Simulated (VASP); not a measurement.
## Sn under strain

How does the pressure of Sn answer to a change of volume? The bands are shown for each cell. All runs use PBEsol. Left out of this account: 1 further run (fields: a reference on another mesh). The start is a cell from a database of measured crystal structures.

Calculated with VASP 6.6.1; PBEsol; plane waves and PAW (Sn_d).

The database entry behind the starting cell differs from later determinations by our own check (about 0.3 % short, nanocrystals), so it need not match the best structure at ambient conditions.

## Step 1: Starting point

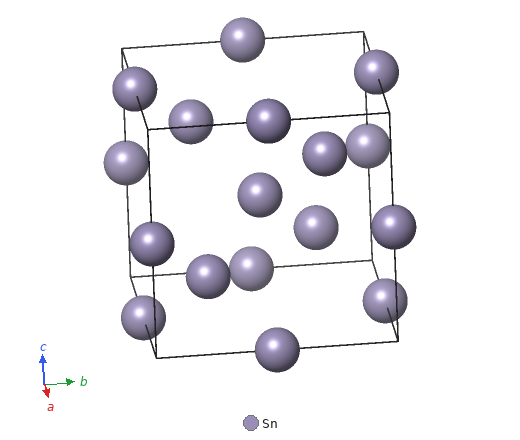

The cell as given, slightly off an axis (tin purple). This picture shows the conventional cell, with its axes. Some periodic images of atoms are drawn too.

As a file:

```cif
data_structure
_symmetry_space_group_name_H-M 'Fd-3m:1'
_symmetry_Int_Tables_number 227
_cell_length_a 6.4667
_cell_length_b 6.4667
_cell_length_c 6.4667
_cell_angle_alpha 90.000
_cell_angle_beta 90.000
_cell_angle_gamma 90.000
_cell_volume 270.42
loop_
_atom_site_label
_atom_site_type_symbol
_atom_site_symmetry_multiplicity
_atom_site_Wyckoff_symbol
_atom_site_fract_x
_atom_site_fract_y
_atom_site_fract_z
_atom_site_occupancy
Sn1 Sn 8 b 0.00000 0.00000 0.50000 1
```

## Step 2: Bands, cell as listed

Levels along the symmetry lines show where the bands peak and cross; KPOINTS_OPT computes them in the converged potential. PBEsol restores the gradient expansion of exchange and is tuned for the cells of solids.

File INCAR:

```
SYSTEM = Sn
PREC = Accurate
ENCUT = 400
EDIFF = 1E-06
NELM = 100
ISMEAR = -1
SIGMA = 0.05
LREAL = .FALSE.
ALGO = Normal
GGA = PS
NBANDS = 26
LORBIT = 11
LWAVE = .FALSE.
LCHARG = .FALSE.
KPAR = 2
```

File POSCAR:

```
Sn
1.0
    0.0000000000      3.2333428000      3.2333428000
    3.2333428000      0.0000000000      3.2333428000
    3.2333428000      3.2333428000      0.0000000000
Sn
2
Direct
    0.0000000000      0.0000000000      0.0000000000
    0.2500000000      0.2500000000      0.2500000000
```

File KPOINTS:

```
Automatic mesh
0
Gamma
10 10 10
0 0 0
```

File KPOINTS_OPT:

```
Line mode
16
Line-mode
Reciprocal
  0.00000000   0.00000000   0.00000000 GAMMA
  0.50000000   0.00000000   0.50000000 X

  0.50000000   0.00000000   0.50000000 X
  0.50000000   0.25000000   0.75000000 W

  0.50000000   0.25000000   0.75000000 W
  0.37500000   0.37500000   0.75000000 K

  0.37500000   0.37500000   0.75000000 K
  0.00000000   0.00000000   0.00000000 GAMMA

  0.00000000   0.00000000   0.00000000 GAMMA
  0.50000000   0.50000000   0.50000000 L

  0.50000000   0.50000000   0.50000000 L
  0.62500000   0.25000000   0.62500000 U

  0.62500000   0.25000000   0.62500000 U
  0.50000000   0.25000000   0.75000000 W

  0.50000000   0.25000000   0.75000000 W
  0.50000000   0.50000000   0.50000000 L

  0.50000000   0.50000000   0.50000000 L
  0.37500000   0.37500000   0.75000000 K

  0.62500000   0.25000000   0.62500000 U
  0.50000000   0.00000000   0.50000000 X
```

The projector-augmented-wave data sets are Sn_d (PBE family, release 64).

Started as:

```sh
$ mpirun -np 2 vasp_std
```

What it wrote:

```text
[banner, memory and clock lines left out]
running    2 mpi-ranks, on    1 nodes
 distrk:  each k-point on    1 cores,    2 groups
 distr:  one band on    1 cores,    1 groups

 POSCAR found type information on POSCAR Sn
 POSCAR found :  1 types and       2 ions
|                                                                             |
|               ----> ADVICE to this user running VASP <----                  |
|                                                                             |
|     You enforced a specific xc type in the INCAR file but a different       |
|     [... a line on the potential file left out ...]
|     I HOPE YOU KNOW WHAT YOU ARE DOING!                                     |
|                                                                             |

 LDA part: xc-table for (Slater+PW92), standard interpolation
 POSCAR, INCAR and KPOINTS ok, starting setup
 FFT: planning ... GRIDC
 FFT: planning ... GRID_SOFT
 FFT: planning ... GRID
 WAVECAR not read
 entering main loop
       N       E                     dE             d eps       ncg     rms          rms(c)
DAV:   1     0.223096100353E+03    0.22310E+03   -0.11791E+04  2596   0.134E+03
DAV:   2     0.195054083557E+02   -0.20359E+03   -0.19669E+03  2534   0.366E+02
DAV:   3    -0.762009783304E+01   -0.27126E+02   -0.26959E+02  2780   0.117E+02
DAV:   4    -0.853035588612E+01   -0.91026E+00   -0.90957E+00  2858   0.243E+01
DAV:   5    -0.856188636823E+01   -0.31530E-01   -0.31529E-01  3586   0.412E+00    0.333E+00
DAV:   6    -0.848729247972E+01    0.74594E-01   -0.34084E-02  3394   0.216E+00    0.189E+00
DAV:   7    -0.845164979066E+01    0.35643E-01   -0.45952E-02  3336   0.207E+00    0.167E-01
DAV:   8    -0.845258891647E+01   -0.93913E-03   -0.65643E-03  2850   0.739E-01    0.557E-02
DAV:   9    -0.845285458444E+01   -0.26567E-03   -0.38552E-04  2726   0.142E-01    0.145E-02
DAV:  10    -0.845286141787E+01   -0.68334E-05   -0.22359E-05  3330   0.313E-02    0.650E-03
DAV:  11    -0.845286328284E+01   -0.18650E-05   -0.31535E-06  2296   0.113E-02    0.107E-03
DAV:  12    -0.845286312037E+01    0.16246E-06   -0.34344E-07  1742   0.740E-03
   1 F= -.84528631E+01 E0= -.84519020E+01  d E =-.192215E-02
 Start KPOINTS_OPT (optional k-point list driver)
k-point batch [1-47\160]
       N       E                     dE             ncg
DAV:   1    -0.373290344720E+04   -0.34102E+05     2558
DAV:   2    -0.133027409148E+05   -0.95698E+04     2492
DAV:   3    -0.145368425478E+05   -0.12341E+04     2874
DAV:   4    -0.145775156555E+05   -0.40673E+02     2824
DAV:   5    -0.145789475963E+05   -0.14319E+01     3628
DAV:   6    -0.145789666297E+05   -0.19033E-01     2980
DAV:   7    -0.145789670922E+05   -0.46252E-03     3636
DAV:   8    -0.145789670970E+05   -0.48497E-05     2178
DAV:   9    -0.145789670977E+05   -0.65760E-06     1996
[...]
k-point batch [142-160\160]
       N       E                     dE             ncg
DAV:   1     0.187124226157E+05   -0.16672E+05     1050
DAV:   2     0.148286593943E+05   -0.38838E+04      988
DAV:   3     0.143307057776E+05   -0.49795E+03     1224
DAV:   4     0.143148539982E+05   -0.15852E+02     1168
DAV:   5     0.143142899060E+05   -0.56409E+00     1484
DAV:   6     0.143142838490E+05   -0.60570E-02     1236
DAV:   7     0.143142836795E+05   -0.16959E-03     1510
DAV:   8     0.143142836779E+05   -0.15359E-05      898
DAV:   9     0.143142836777E+05   -0.25829E-06      848
```

Elapsed: 69 s, on 2 MPI ranks of Intel Xeon Platinum 8259CL at 2.50GHz (Skylake/Cascade Lake), shared host; peak memory 0.41 GiB.

The logs omit lines about the potential files and the build; timing stands in the text.

Parts of OUTCAR (step 2):

```text
ion  position               nearest neighbor table
   1  0.000  0.000  0.000-   2 2.80   2 2.80   2 2.80   2 2.80
   2  0.250  0.250  0.250-   1 2.80   1 2.80   1 2.80   1 2.80

  LATTYP: Found a face centered cubic cell.
 ALAT       =     6.4666856000

 Subroutine GETGRP returns: Found 48 space group operations
 (whereof 24 operations were pure point group operations)

The static configuration has the point symmetry T_d .
 The point group associated with its full space group is O_h .

 Found     47 irreducible k-points:

   k-points           NKPTS =     47   k-points in BZ     NKDIM =     47   number of bands    NBANDS=     26

   dimension x,y,z NGX =    30 NGY =   30 NGZ =   30
   dimension x,y,z NGXF=    60 NGYF=   60 NGZF=   60

   ENCUT  =  400.0 eV  29.40 Ry    5.42 a.u.   7.46  7.46  7.46*2*pi/ulx,y,z

   NELECT =      28.0000    total number of electrons

 k-points in reciprocal lattice and weights: Automatic mesh
   0.00000000  0.00000000  0.00000000       0.001
   0.10000000  0.00000000  0.00000000       0.008
   0.20000000  0.00000000  0.00000000       0.008
   0.30000000  0.00000000  0.00000000       0.008
   0.40000000  0.00000000  0.00000000       0.008
   0.50000000  0.00000000  0.00000000       0.004
   0.10000000  0.10000000  0.00000000       0.006
   0.20000000  0.10000000  0.00000000       0.024
   0.30000000  0.10000000  0.00000000       0.024
[...]
-0.30000000  0.40000000  0.20000000       0.024
  -0.30000000  0.50000000  0.20000000       0.012

 average (electrostatic) potential at core
       1-101.2174       2-101.2174

 E-fermi :   5.5821

 k-point     1 :       0.0000    0.0000    0.0000
  band No.  band energies     occupation
    ...
      8     -15.6363      2.00000
      9     -15.6261      2.00000
     10     -15.6261      2.00000
     11      -5.1020      2.00000
     12       4.9820      1.99999
     13       5.6878      0.21546
     14       5.6878      0.21546
     15       5.6878      0.21546
     16       7.7524      0.00000
     17       7.7524      0.00000
    ...

 k-point     2 :       0.1000    0.0000    0.0000
  band No.  band energies     occupation
    ...
     10     -15.6106      2.00000
     11      -5.0039      2.00000
     12       3.8101      2.00000
     13       5.4883      1.73421
     14       5.4883      1.73420
     15       6.1753      0.00001
     16       8.0074      0.00000
     17       8.0074      0.00000
     18       8.1872      0.00000
     19      11.0005      0.00000
    ...

 k-point     3 :       0.2000    0.0000    0.0000
  band No.  band energies     occupation
    ...
     10     -15.5952      2.00000
     11      -4.7155      2.00000
     12       2.2721      2.00000
     13       5.1060      1.99985
     14       5.1060      1.99985
     15       6.0680      0.00012
     16       8.4772      0.00000
     17       8.4772      0.00000
     18       9.3909      0.00000
     19      11.7892      0.00000
    ...

  Total        0.6166230      0.6166230      0.6166230     -0.0000000      0.0000000     -0.0000000
  in kB       14.6131913     14.6131913     14.6131913     -0.0000000      0.0000000     -0.0000000
  external PRESSURE =      14.6131913 kB  Pullay stress =       0.0000000 kB

  energy-cutoff  :      400.00
  volume of cell :       67.61
      direct lattice vectors                 reciprocal lattice vectors
     0.000000000  3.233342800  3.233342800    -0.154638723  0.154638723  0.154638723
     3.233342800  0.000000000  3.233342800     0.154638723 -0.154638723  0.154638723
     3.233342800  3.233342800  0.000000000     0.154638723  0.154638723 -0.154638723

 POSITION                                       TOTAL-FORCE (eV/Angst)
 -----------------------------------------------------------------------------------
      0.00000      0.00000      0.00000         0.000000      0.000000      0.000000
      1.61667      1.61667      1.61667        -0.000000     -0.000000     -0.000000
 -----------------------------------------------------------------------------------
    total drift:                                0.000000      0.000000      0.000000

  FREE ENERGIE OF THE ION-ELECTRON SYSTEM (eV)
  ---------------------------------------------------
  free  energy   TOTEN  =        -8.4528631204 eV

  energy  without entropy=       -8.4509409745  energy(sigma->0) =       -8.45190205

 total charge
# of ion       s       p       d       tot
------------------------------------------
    1        1.161   1.224   9.972  12.357
    2        1.161   1.224   9.972  12.357
--------------------------------------------------
tot          2.322   2.448  19.944  24.714

[... 3 further parts left out ...]
```

Spin-orbit coupling is off here; with elements this heavy it splits and shifts levels by tenths of an eV or more. The PAW data sets were made with PBE, which is usual practice but a small mismatch for other functionals.

Numbers from this step:

| Property | Result |
| --- | --- |
| SCF cycles | 12 |
| electrons | 28 |
| bands | 26 |
| irreducible k-points | 47 |
| symmetry operations | 48 |
| free energy (TOTEN) | -8.453 eV |
| energy at zero smearing | -8.452 eV |
| Fermi energy | 5.582 eV |
| pressure | 1.461 GPa |
| metallic | yes |

The electronic bands at the labelled points (eV, zero at the Fermi level; # counts the bands kept):

```
    point      #1     #2     #3     #4     #5    #6    #7    #8
        Γ  -10.68  -0.60   0.11   0.11   0.11  2.17  2.17  2.17
        X   -7.55  -7.55  -2.49  -2.49   0.77  0.77  7.80  7.80
        W   -7.49  -7.49  -3.09  -3.09   3.45  3.45  4.00  4.00
        K   -7.96  -7.06  -3.43  -2.12   1.06  3.36  5.78  6.06
        Γ  -10.68  -0.60   0.11   0.11   0.11  2.17  2.17  2.17
        L   -9.03  -6.34  -1.12  -1.12  -0.02  3.24  3.24  5.53
        U   -7.96  -7.06  -3.43  -2.12   1.06  3.36  5.78  6.06
        W   -7.49  -7.49  -3.09  -3.09   3.45  3.45  4.00  4.00
        L   -9.03  -6.34  -1.12  -1.12  -0.02  3.24  3.24  5.53
        K   -7.96  -7.06  -3.43  -2.12   1.06  3.36  5.78  6.06
jump to U   -7.96  -7.06  -3.43  -2.12   1.06  3.36  5.78  6.06
        X   -7.55  -7.55  -2.49  -2.49   0.77  0.77  7.80  7.80
```

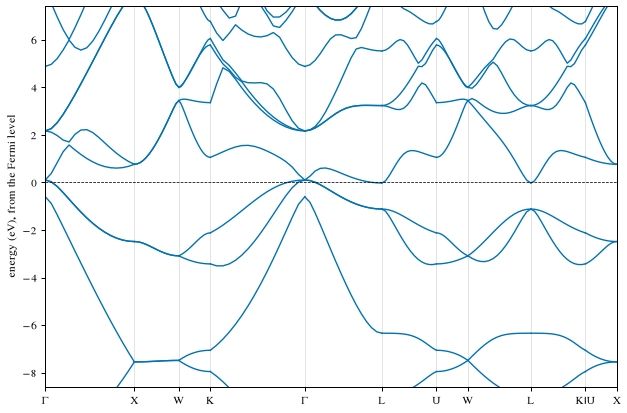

Electronic bands along the path.

There is no gap at this level.

## Step 3: Bands, volume times 1.04

The cell is expanded evenly, with fractional positions held.

INCAR is that of step 2.

File POSCAR:

```
Sn
1.0
    0.0000000000      3.2758916636      3.2758916636
    3.2758916636      0.0000000000      3.2758916636
    3.2758916636      3.2758916636      0.0000000000
Sn
2
Direct
    0.0000000000      0.0000000000      0.0000000000
    0.2500000000      0.2500000000      0.2500000000
```

KPOINTS is that of step 2.

KPOINTS_OPT is that of step 2.

Started as:

```sh
$ mpirun -np 2 vasp_std
```

What it wrote:

```text
[banner, memory and clock lines left out]
running    2 mpi-ranks, on    1 nodes
 distrk:  each k-point on    1 cores,    2 groups
 distr:  one band on    1 cores,    1 groups

 POSCAR found type information on POSCAR Sn
 POSCAR found :  1 types and       2 ions
 [... a notice as in an earlier step ...]

 LDA part: xc-table for (Slater+PW92), standard interpolation
 POSCAR, INCAR and KPOINTS ok, starting setup
 FFT: planning ... GRIDC
 FFT: planning ... GRID_SOFT
 FFT: planning ... GRID
 WAVECAR not read
 entering main loop
       N       E                     dE             d eps       ncg     rms          rms(c)
DAV:   1     0.223488923190E+03    0.22349E+03   -0.11687E+04  2550   0.130E+03
DAV:   2     0.193636731521E+02   -0.20413E+03   -0.19748E+03  2556   0.358E+02
DAV:   3    -0.761097760622E+01   -0.26975E+02   -0.26806E+02  2812   0.117E+02
DAV:   4    -0.852933317590E+01   -0.91836E+00   -0.91774E+00  2854   0.244E+01
DAV:   5    -0.856084386020E+01   -0.31511E-01   -0.31509E-01  3504   0.412E+00    0.313E+00
DAV:   6    -0.849406965698E+01    0.66774E-01   -0.33302E-02  3366   0.212E+00    0.177E+00
DAV:   7    -0.846221544970E+01    0.31854E-01   -0.42180E-02  3326   0.200E+00    0.164E-01
DAV:   8    -0.846309096156E+01   -0.87551E-03   -0.63768E-03  2848   0.740E-01    0.526E-02
DAV:   9    -0.846336003530E+01   -0.26907E-03   -0.38681E-04  2728   0.140E-01    0.127E-02
DAV:  10    -0.846336934102E+01   -0.93057E-05   -0.22515E-05  3234   0.302E-02    0.608E-03
DAV:  11    -0.846337143921E+01   -0.20982E-05   -0.30839E-06  2274   0.114E-02    0.836E-04
DAV:  12    -0.846337126158E+01    0.17764E-06   -0.32383E-07  1828   0.717E-03
   1 F= -.84633713E+01 E0= -.84621702E+01  d E =-.240219E-02
 Start KPOINTS_OPT (optional k-point list driver)
k-point batch [1-47\160]
       N       E                     dE             ncg
DAV:   1    -0.419655242957E+04   -0.34485E+05     2536
DAV:   2    -0.137484757076E+05   -0.95519E+04     2492
DAV:   3    -0.149800261324E+05   -0.12316E+04     2926
DAV:   4    -0.150212979697E+05   -0.41272E+02     2788
DAV:   5    -0.150227999634E+05   -0.15020E+01     3656
DAV:   6    -0.150228172064E+05   -0.17243E-01     2946
DAV:   7    -0.150228178638E+05   -0.65749E-03     3692
DAV:   8    -0.150228178692E+05   -0.53730E-05     2238
DAV:   9    -0.150228178698E+05   -0.63160E-06     1900
[...]
k-point batch [142-160\160]
       N       E                     dE             ncg
DAV:   1     0.180150668084E+05   -0.16600E+05     1036
DAV:   2     0.141669108970E+05   -0.38482E+04      990
DAV:   3     0.136755196299E+05   -0.49139E+03     1250
DAV:   4     0.136593521246E+05   -0.16168E+02     1120
DAV:   5     0.136587508402E+05   -0.60128E+00     1500
DAV:   6     0.136587435595E+05   -0.72807E-02     1218
DAV:   7     0.136587433587E+05   -0.20074E-03     1502
DAV:   8     0.136587433568E+05   -0.19745E-05      916
DAV:   9     0.136587433565E+05   -0.27585E-06      830
```

Wall time 69 s (2 MPI ranks); peak memory 0.41 GiB.

From OUTCAR (step 3):

```text
  LATTYP: Found a face centered cubic cell.
 ALAT       =     6.5517833272

 Found     47 irreducible k-points:

   ENCUT  =  400.0 eV  29.40 Ry    5.42 a.u.   7.55  7.55  7.55*2*pi/ulx,y,z

   NELECT =      28.0000    total number of electrons

 E-fermi :   5.1459

 k-point     1 :       0.0000    0.0000    0.0000
  band No.  band energies     occupation
    ...
      8     -16.0087      2.00000
      9     -16.0028      2.00000
     10     -16.0028      2.00000
     11      -5.2520      2.00000
     12       4.3007      2.00000
     13       5.2768      0.13601
     14       5.2768      0.13600
     15       5.2768      0.13600
     16       7.3361      0.00000
     17       7.3361      0.00000
    ...

 k-point     2 :       0.1000    0.0000    0.0000
  band No.  band energies     occupation
    ...
     10     -15.9874      2.00000
     11      -5.1578      2.00000
     12       3.2952      2.00000
     13       5.0897      1.50991
     14       5.0897      1.50990
     15       5.6587      0.00007
     16       7.5778      0.00000
     17       7.5778      0.00000
     18       7.7248      0.00000
     19      10.5411      0.00000
    ...

  Total       -0.1205616     -0.1205616     -0.1205616      0.0000000      0.0000000     -0.0000000
  in kB       -2.7472679     -2.7472679     -2.7472679      0.0000000      0.0000000     -0.0000000
  external PRESSURE =      -2.7472679 kB  Pullay stress =       0.0000000 kB

  energy-cutoff  :      400.00
  volume of cell :       70.31
      direct lattice vectors                 reciprocal lattice vectors
     0.000000000  3.275891664  3.275891664    -0.152630200  0.152630200  0.152630200
     3.275891664  0.000000000  3.275891664     0.152630200 -0.152630200  0.152630200
     3.275891664  3.275891664  0.000000000     0.152630200  0.152630200 -0.152630200

 POSITION                                       TOTAL-FORCE (eV/Angst)
 -----------------------------------------------------------------------------------
      0.00000      0.00000      0.00000         0.000000      0.000000      0.000000
      1.63795      1.63795      1.63795        -0.000000     -0.000000     -0.000000
 -----------------------------------------------------------------------------------
    total drift:                                0.000000     -0.000000      0.000000

  FREE ENERGIE OF THE ION-ELECTRON SYSTEM (eV)
  ---------------------------------------------------
  free  energy   TOTEN  =        -8.4633712616 eV

  energy  without entropy=       -8.4609690703  energy(sigma->0) =       -8.46217017

 total charge
# of ion       s       p       d       tot
------------------------------------------
    1        1.167   1.182   9.967  12.317
    2        1.167   1.182   9.967  12.317
--------------------------------------------------
tot          2.335   2.365  19.934  24.634

[... 5 parts as in an earlier step ...]

[... 6 further parts left out ...]
```

Numbers from this step:

| Quantity | Value |
| --- | --- |
| free energy (TOTEN) | -8.463 eV |
| energy at zero smearing | -8.462 eV |
| Fermi energy | 5.146 eV |
| pressure | -0.2747 GPa |

Electronic bands along the path, in eV, zero at the Fermi level; # counts the bands kept:

| point | #1 | #2 | #3 | #4 | #5 | #6 | #7 | #8 |
| --- | --- | --- | --- | --- | --- | --- | --- | --- |
| Γ | -10.40 | -0.85 | 0.13 | 0.13 | 0.13 | 2.19 | 2.19 | 2.19 |
| X | -7.39 | -7.39 | -2.33 | -2.33 | 0.83 | 0.83 | 7.57 | 7.57 |
| W | -7.34 | -7.34 | -2.90 | -2.90 | 3.35 | 3.35 | 4.01 | 4.01 |
| K | -7.79 | -6.92 | -3.22 | -1.99 | 1.10 | 3.32 | 5.64 | 5.94 |
| Γ | -10.40 | -0.85 | 0.13 | 0.13 | 0.13 | 2.19 | 2.19 | 2.19 |
| L | -8.83 | -6.17 | -1.03 | -1.03 | -0.07 | 3.24 | 3.24 | 5.59 |
| U | -7.79 | -6.92 | -3.22 | -1.99 | 1.10 | 3.32 | 5.64 | 5.94 |
| W | -7.34 | -7.34 | -2.90 | -2.90 | 3.35 | 3.35 | 4.01 | 4.01 |
| L | -8.83 | -6.17 | -1.03 | -1.03 | -0.07 | 3.24 | 3.24 | 5.59 |
| K | -7.79 | -6.92 | -3.22 | -1.99 | 1.10 | 3.32 | 5.64 | 5.94 |
| jump to U | -7.79 | -6.92 | -3.22 | -1.99 | 1.10 | 3.32 | 5.64 | 5.94 |
| X | -7.39 | -7.39 | -2.33 | -2.33 | 0.83 | 0.83 | 7.57 | 7.57 |

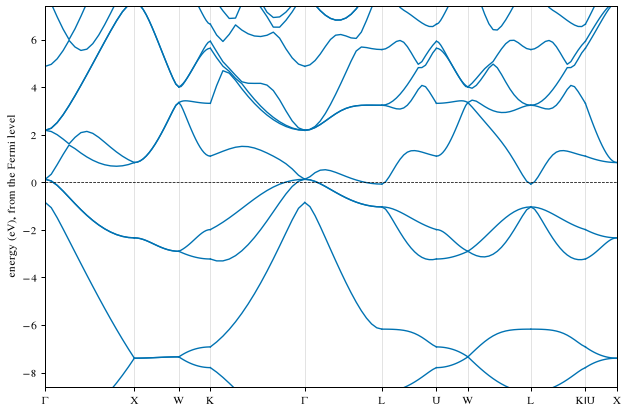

Electronic bands along the path.

 The pressure is -0.27 GPa.

For the pressure, step 2 gave 1.46 GPa; this run, with cell volume +4.0 %, gives -0.275 GPa.

(Part 1 of 3 ends here.)

[Lines on the potential files, build, host, timing and source positions are cut from VASP's logs without a mark.]

[Logs are printed without paths, hosts, clocks, repeated set-up lines and the standing remarks that a program may print on its own settings, such as how far it seeks lower states.]

[Hosts, paths, dates, database ids (printed as entryN), source tags and the programs' standing remarks are cut or masked in the printed files.]

[A measured line is paired with the nearest computed mode of its activity, which favours agreement.]

[In band tables of VASP the shares of atoms and orbitals are scaled to a sum of 1 inside the atoms' spheres.]
